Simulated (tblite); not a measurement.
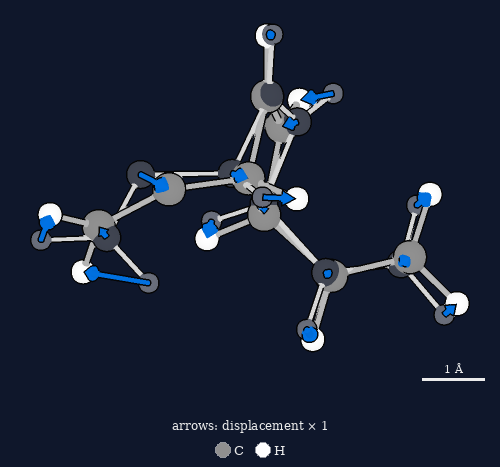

A relaxation of C$_{8}$H$_{9}$ (multiplicity 2). The starting structure is drawn faded, the final one solid; blue arrows show the displacements, at their true length. The two geometries are superimposed by the best rigid fit.

Style: ball-and-stick. Shown at a tilt.

The calculation used tblite 0.8.0, GFN2-xTB geometry optimisation, gas phase. 

> Describe the change and its energy.

An H atom moves most after the best rigid fit: 1.62 Å. Largest moves by element: H 1.62 Å, C 0.86 Å. Some distances before and after: C–C 1.485 → 1.627 Å, C–C 1.490 → 1.425 Å, C–C 1.454 → 1.513 Å, C–C 1.340 → 1.293 Å. Among the angles between lasting bonds that change: C–C–C 116.8° → 146.6°, H–C–H 124.7° → 114.0°, C–C–H 116.3° → 124.0°. Among other motions, torsion angles change about C–C by about 85°, C–C by about 30°. Over 90 geometry steps the energy falls by 0.976 eV.

Run time: the GFN2-xTB geometry optimisation behind this (17 atoms in its input) took 0.54 s (wall time) on one thread of Arm Neoverse V1, with a peak memory of 0.18 GiB. The host was shared, so the time is rough.
